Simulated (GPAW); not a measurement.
# CaBr₂ and CaI₂: how the bands change down the column

CaBr₂ and CaI₂ in single layers of one structure, both computed with LDA in GPAW. They differ in one element alone, Br and I, which stand in one column of the periodic table. Each panel has its zero at its own valence-band top.

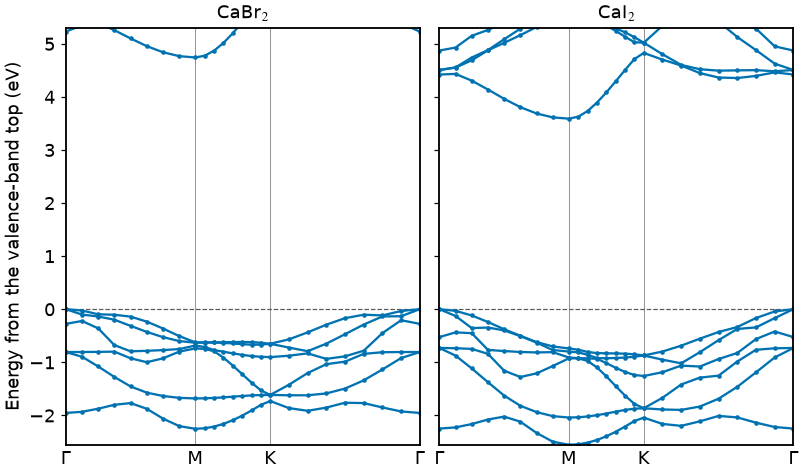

| compound | a (Å) | gap on the path (eV) | kind | valence top | conduction bottom |
| --- | --- | --- | --- | --- | --- |
| CaBr₂ | 4.12 | 4.74 | indirect | Γ | M |
| CaI₂ | 4.36 | 3.59 | indirect | Γ | M |

From CaBr₂ to CaI₂ the gap falls, from 4.74 to 3.59 eV. Both gaps are indirect on this path. Spin–orbit coupling is left out, which matters most for the heaviest of them.

Wall times in the study that this comes from, which may hold more runs than are used here (GPAW, LDA, 3 atoms, cutoff 450 eV), on shared hosts:

| run | formula | k-mesh | hardware | wall time |
| --- | --- | --- | --- | --- |
| SCF | CaBr2 | 9×9×1 | 4 MPI ranks of Arm Neoverse V1 | 9.6 s |
| bands | CaBr2 | – | 4 MPI ranks of Arm Neoverse V1 | 18 s |
| SCF | CaI2 | 9×9×1 | 8 MPI ranks of Arm Neoverse V1 | 8.2 s |
| bands | CaI2 | – | 8 MPI ranks of Arm Neoverse V1 | 11 s |

Each time is that of one step. Some steps read the files of earlier runs, which need not all be listed here.
